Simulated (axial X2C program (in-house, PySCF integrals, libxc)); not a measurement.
**Relativistic diatomic calculation, with input and output: AtMn**

System: AtMn. The reference is closed-shell AtMn; the roots are vertical excitation energies. The distance is the PBE0 minimum at charge 0.
Method: EOM-EE-CCSD, two-component X2C with atomic mean-field Coulomb and Gaunt terms, At dyall-acv3z, Mn dyall-acv3z (cores contracted) (axial X2C program (in-house, PySCF integrals, libxc)).

### Output
```
two-component X2C + atomic mean field  HF
basis functions 288  fitting functions 1579  grid points 5803
iter        total energy     max residual
   1     -24032.837267795     1.53e+01
   2     -24035.304016672     2.06e-02
   3     -24035.315747190     2.49e-02
   4     -24035.324101717     3.48e-03
   5     -24035.324615297     2.77e-03
   6     -24035.324798200     1.86e-03
   7     -24035.324940799     1.75e-03
   8     -24035.325151379     1.26e-03
   9     -24035.325315783     3.96e-04
  10     -24035.325335295     2.21e-04
  11     -24035.325336906     1.95e-04
  12     -24035.325337882     1.71e-04
  13     -24035.325338816     1.42e-04
  14     -24035.325340242     7.76e-05
  15     -24035.325340683     2.87e-05
  16     -24035.325340776     1.07e-05
  17     -24035.325340789     8.71e-06
  18     -24035.325340794     6.80e-06
  19     -24035.325340797     4.36e-06
  20     -24035.325340798     1.12e-06
converged
one-electron -33638.28414242  Coulomb 9677.27353073  exact exchange -466.29399970  xc functional 0.00000000  nuclear repulsion 415.25168878  atomic mean-field constant -23.27241818
correlated 14  virtual 360  natural virtual 88  E(MP2) -0.340415321  MP2 remainder -0.074976758
iter   CCSD correlation   residual
   1     -0.269950279   1.76e-01
   2     -0.280367925   1.13e-01
   3     -0.290098600   8.47e-02
   4     -0.295254072   6.40e-02
   5     -0.301151342   5.14e-02
   6     -0.305142022   3.98e-02
   7     -0.308625642   3.06e-02
   8     -0.311032431   2.21e-02
   9     -0.312149270   1.64e-02
  10     -0.312819507   1.14e-02
  11     -0.313145004   8.19e-03
  12     -0.313417396   6.13e-03
  13     -0.313494833   4.60e-03
  14     -0.313457780   3.43e-03
  15     -0.313422870   2.51e-03
  16     -0.313383973   1.71e-03
  17     -0.313340573   1.26e-03
  18     -0.313295571   9.64e-04
  19     -0.313258970   7.08e-04
  20     -0.313227281   5.07e-04
  21     -0.313198204   3.81e-04
  22     -0.313167936   3.00e-04
  23     -0.313148489   2.16e-04
  24     -0.313135145   1.66e-04
  25     -0.313123393   1.37e-04
  26     -0.313117271   1.08e-04
  27     -0.313113491   9.26e-05
  28     -0.313109737   7.71e-05
  29     -0.313107680   5.96e-05
  30     -0.313106645   4.74e-05
  31     -0.313106602   3.86e-05
  32     -0.313107084   3.11e-05
  33     -0.313108040   2.38e-05
  34     -0.313109038   1.76e-05
  35     -0.313110169   1.40e-05
  36     -0.313111024   1.05e-05
  37     -0.313111570   8.24e-06
  38     -0.313111951   6.89e-06
  39     -0.313112291   5.97e-06
  40     -0.313112722   5.20e-06
  41     -0.313113049   4.22e-06
  42     -0.313113296   3.35e-06
  43     -0.313113489   2.77e-06
  44     -0.313113549   2.12e-06
  45     -0.313113584   1.76e-06
  46     -0.313113578   1.37e-06
(T) -0.021867447590670525  T1 0.1477  D1 0.3868  max T2 0.124
EOM-EE-CCSD roots
2*Omega      energy/Eh   energy/eV  one-particle weight
    0      -0.00397124     -0.1081      0.772
    0       0.03734897      1.0163      0.731
    0       0.06041770      1.6440      0.891
    0       0.06099225      1.6597      0.889  not converged
    0       0.08671326      2.3596      0.738  not converged
    2      -0.00780515     -0.2124      0.860
    2       0.01415145      0.3851      0.772
    2       0.04430054      1.2055      0.792
    2       0.06783353      1.8458      0.875
    4       0.03577138      0.9734      0.862
    4       0.06485678      1.7648      0.010  not converged
    4       0.07717054      2.0999      0.893  not converged
    6       0.08255701      2.2465      0.782
```

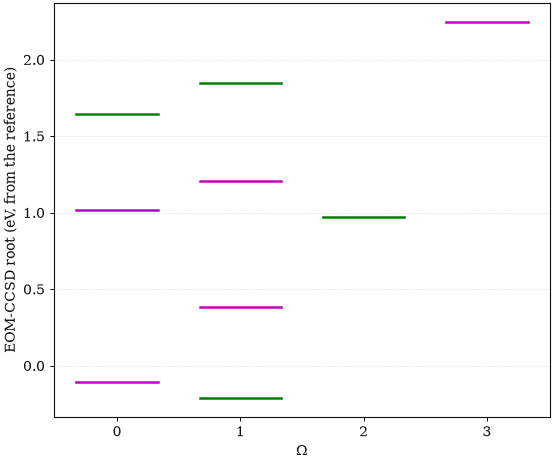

EOM-CCSD roots by Ω at 2.71 Å; roots whose one-particle weight is under 0.8 have the second colour. The lowest has Ω = 1 and lies at −0.212 eV, with one-particle weight 0.86. 5 of the 9 roots are less well described at this level.

### Input
```
{"zs": [85, 25], "q": 0, "bas": ["dyall-acv3z", "dyall-acv3z"], "r0": 2.66, "eom": "ee", "thr": -1.0, "nmax": 88}
```

The line is the task of a batch: nuclear charges, charge, bases, a first guess of the distance and further settings. This report covers the levels named above. The log is that of the reference distance 2.708 Å.

The run was one of a batch that the task file lists, launched with:
```bash
python <driver script> task.json out
```

### Summary

| quantity | value |
| --- | --- |
| outcome | converged |
| HF energy of the reference AtMn | −24035.32534 hartree |
| MP2 energy of the reference AtMn | −24035.66576 hartree |
| CCSD energy of the reference AtMn (with the MP2 share of the virtual spinors left out of the coupled-cluster step) | −24035.71343 hartree |
| CCSD(T) energy of the reference AtMn | −24035.73530 hartree |
| T1 diagnostic (spinor form; for a closed shell √2 times the usual value) | 0.148 |
| hardware | 1 thread of Arm Neoverse V2, 24 GiB of memory available, shared host |
| wall time | 98 s |
| peak memory | 0.93 GiB |

### Remarks

Limits: some roots did not converge.
